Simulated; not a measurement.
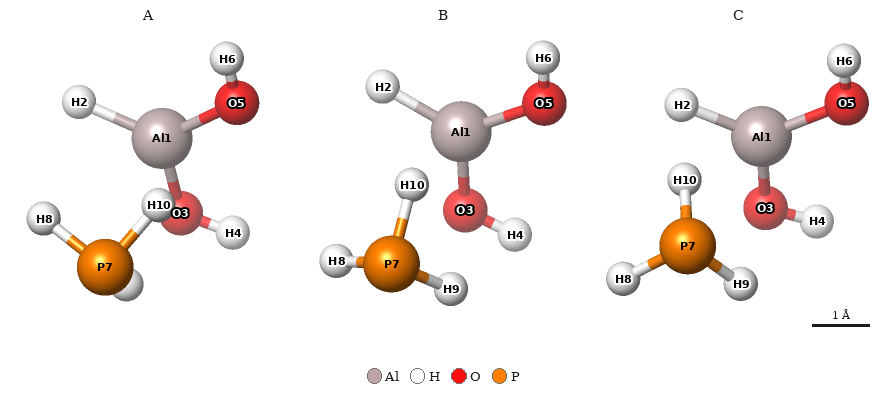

3 geometries from one relaxation of AlPH6O2, in shuffled order. A ball-and-stick model, seen from a free direction.

The run was meant to prepare an end point of a later path (reaction) calculation, from a guessed geometry; whether the relaxed structure still is that end point isn't judged here.

Computed with an electronic-structure code, RKS PBE/6-31G*. (no spin polarisation; force threshold 0.03 eV/Å; at most 50 steps)

### Put them in the order of the run, from the start to the converged end.

C, B, A. They are steps 0, 9, 22, at +0.203 eV, +0.039 eV relative to the last. The largest move after the best rigid fit is that of H10, 1.43 Å. Largest moves by element: H 1.43 Å, P 0.43 Å, O 0.39 Å, Al 0.19 Å. Some distances before and after: Al1–H10 2.351 → 2.873 Å, Al1–P7 3.484 → 3.535 Å, Al1–H2 1.569 → 1.591 Å, P7–H10 1.433 → 1.440 Å. Bond angles that change, for instance: Al1–O3–H4 115.3° → 117.3°. The energy falls by 0.203 eV in 19 accepted moves (22 points after the start). The largest force component goes from 0.46 to 0.0088 eV/Å. The line search rejected the trial steps at points 7, 16, 21 of the run, counted from 0.

Cost: the PBE/6-31G* relaxation behind this (10 atoms in its input) needed 1.8 min on one thread of Arm Neoverse N1, with a peak memory of 0.13 GiB. Launch command: `dft run input.yaml --threads 1 --pin off --max-ram 2048MiB --backend cpu --events-out ev --progress --plain --runs-dir out`. The host was shared, so the time is rough. The program was a development build.
